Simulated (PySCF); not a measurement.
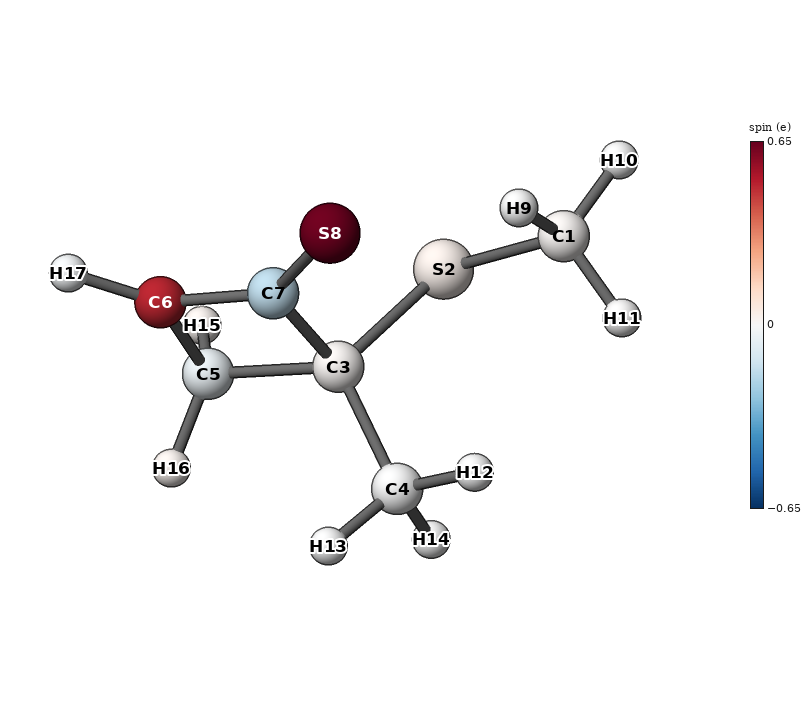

Atoms are coloured by their Mulliken spin populations. The species is neutral and a spin doublet. Computed geometry: GFN2-xTB optimisation. No frequency run is at hand to confirm it as a minimum. Properties computed with UKS B3LYP, pcH-1 on C H S, non-relativistic (PySCF 2.14.0).

Question: Which atom carries the largest spin population?

Answer: S8 (0.63 e).

Question: Which atom has the lowest spin population?

Answer: C7 (−0.16 e); a negative value comes from spin polarisation.

List the Mulliken spin populations.

```csv
atom,value (e)
C1,0.01
S2,0.03
C3,0.01
C4,0.00
C5,−0.04
C6,0.49
C7,−0.16
S8,0.63
H9,0.00
H10,0.00
H11,0.00
H12,0.00
H13,0.00
H14,0.00
H15,0.02
H16,0.02
H17,−0.02
```

The run warned: orbitally degenerate or nearly so: second-order g, spin-orbit hyperfine and D do not apply.

Mulliken values depend strongly on the basis set.

Run time: the PySCF run behind this (17 atoms in its input) needed 97 s of wall time on one thread of Arm Neoverse V2, with a peak memory of 1.1 GiB. The host was shared, so the time is rough.
